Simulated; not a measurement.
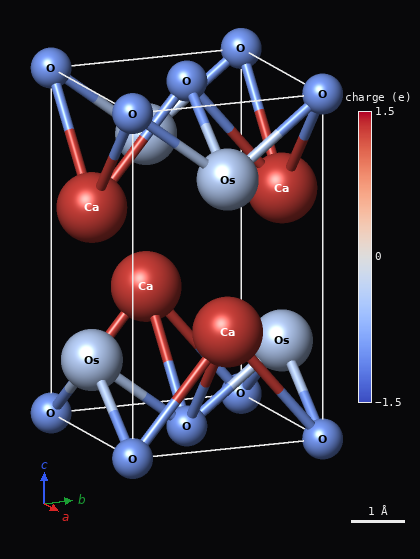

Crystal structure, ball-and-stick style, seen slightly off an axis. The simulation cell is outlined; an atom on or near a face, edge or corner is repeated at each equivalent position. The atoms of this CaOsO cell are coloured by their Bader charge.

The calculation used an electronic-structure code, DFT, PAW plane waves, r2SCAN, with a basis cut at 500 eV, a 9×9×5 mesh of k-points, Fermi-Dirac smearing of 0.1 eV, no spin polarisation. The pressure of the cell is -11 GPa.

Give the charges by element.

Most positive: Ca; most negative: O. Charges: about Ca +1.3 e; Os -0.4 e; O -0.9 e.

The geometry is that of a generated cell, made by putting these elements into a known structure type (the compound may or may not exist in this form), without relaxation. It was run through an electronic-structure code as a DFT input.

At this level of theory the cell isn't at rest (stretched, at -11 GPa and forces up to 4.5 eV/Å), so its distances can differ from those at equilibrium, the more so the softer the solid.

The run behind this (6 atoms in its input) took 76 s of wall time on one thread (processor not recorded). The program was a development build.
